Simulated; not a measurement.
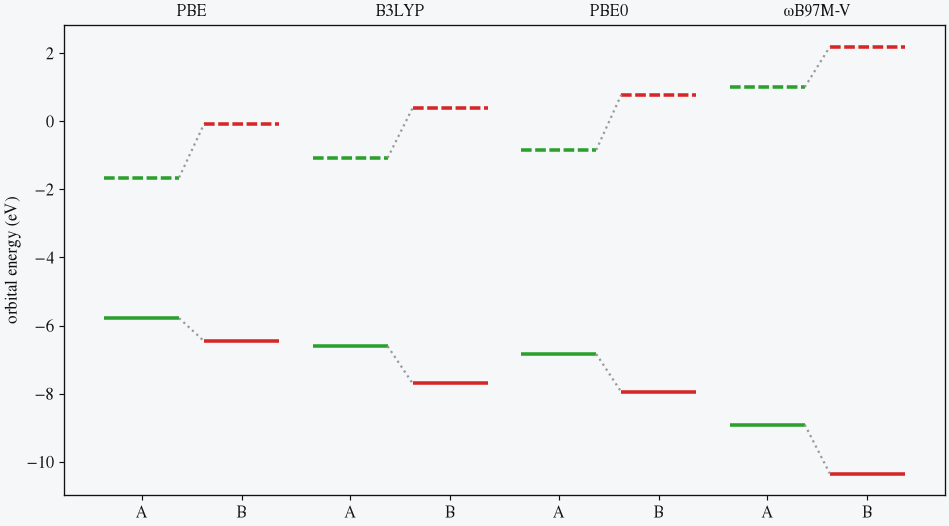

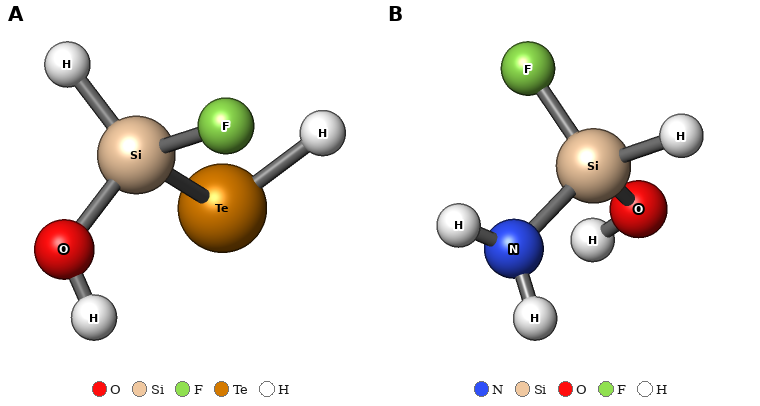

One change: A, SiH₃TeOF (SMILES O[Si@@H](F)[TeH]), becomes B, SiNH₄OF (SMILES N[Si@@H](O)F). TeH on Si is replaced by NH₂. HOMO (solid) and LUMO (dashed) computed in def2-TZVPP at PBE0-D4/def2-TZVP geometries, both minima by their frequencies, gas phase. Empty levels above zero depend strongly on the basis.

Q: What does the change do to HOMO and LUMO?

A: PBE: the HOMO falls by 0.68 eV, the LUMO rises by 1.58 eV, and the separation goes from 4.13 to 6.38 eV. B3LYP: the HOMO falls by 1.10 eV, the LUMO rises by 1.47 eV, and the separation goes from 5.53 to 8.10 eV. PBE0: the HOMO falls by 1.12 eV, the LUMO rises by 1.62 eV, and the separation goes from 5.99 to 8.73 eV. ωB97M-V: the HOMO falls by 1.44 eV, the LUMO rises by 1.18 eV, and the separation goes from 9.91 to 12.54 eV.

Q: Do the functionals agree on the effect?

A: They agree on the direction for both levels; the HOMO shift lies between −1.44 and −0.68 eV and the LUMO shift between 1.18 and 1.62 eV, while the separations themselves differ by up to 6.2 eV between functionals.

Caveats: core potentials past krypton; spin-orbit coupling is left out, and with Te it can shift these values.
